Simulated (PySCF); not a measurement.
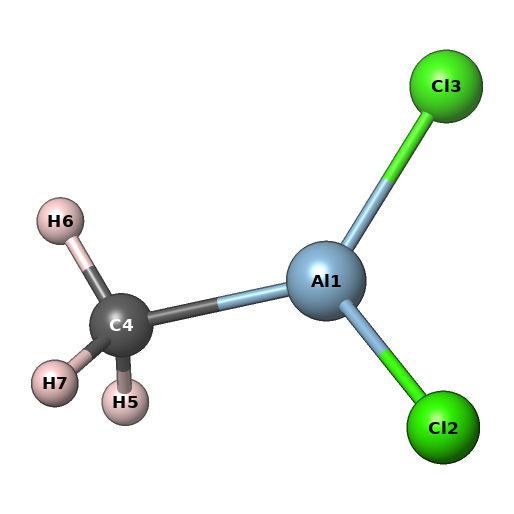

The computed structure is the end point of a PBE0-D3(BJ)/def2-SVP optimisation. No frequency run is at hand to confirm it as a minimum. Method: B3LYP/pcJ-1 indirect spin-spin coupling, non-relativistic, gas phase (PySCF 2.14.0). Isotopes: 27Al, 13C, 1H.

Give the spin–spin coupling constants of these pairs, with the number of bonds between them: Al1/C4, C4/H7, C4/H6, H5/H7, H5/H6, H6/H7.

```
   pair  bonds apart  J (Hz)
Al1, C4            1   155.6
 C4, H7            1   133.6
 C4, H6            1   134.8
 H5, H7            2   −16.1
 H5, H6            2   −15.7
 H6, H7            2   −13.5
```

The B3LYP/pcJ-1 indirect spin-spin coupling run behind this (7 atoms in its input) took 18 s on one thread (processor not recorded).
